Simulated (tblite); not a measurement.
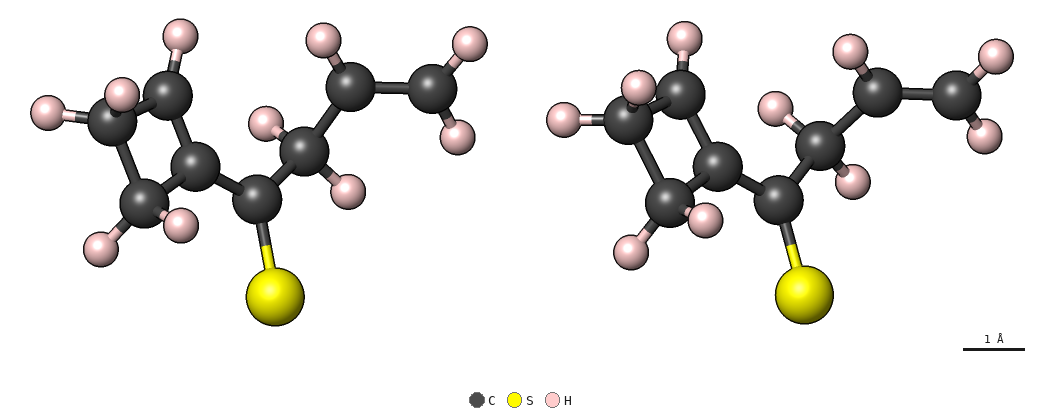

Two geometries of C8H10S, drawn at one scale. One is the start of a relaxation, the other its converged end. A ball-and-stick model, seen at a tilt.

Method: GFN2-xTB geometry optimisation, gas phase (tblite 0.8.0). 

> Which of the two is the end point?

The right one is the relaxed one. After 84 geometry steps the energy has fallen by 16.4 kcal/mol. The atom that moves furthest after the best rigid fit is an H atom (0.41 Å). Largest moves by element: H 0.41 Å, C 0.20 Å, S 0.16 Å. Some distances before and after: C–C 1.283 → 1.352 Å, C–C 1.485 → 1.549 Å, C–C 1.450 → 1.510 Å, C–C 1.473 → 1.424 Å. Among the angles between lasting bonds that change: C–C–H 123.8° → 115.3°, C–C–C 116.6° → 123.8°, C–C–C 124.7° → 118.3°.

Cost: the GFN2-xTB geometry optimisation behind this (19 atoms in its input) took 0.52 s of wall time on one thread of Arm Neoverse V2, with a peak memory of 0.18 GiB. The host was shared with other jobs, which can slow a run.
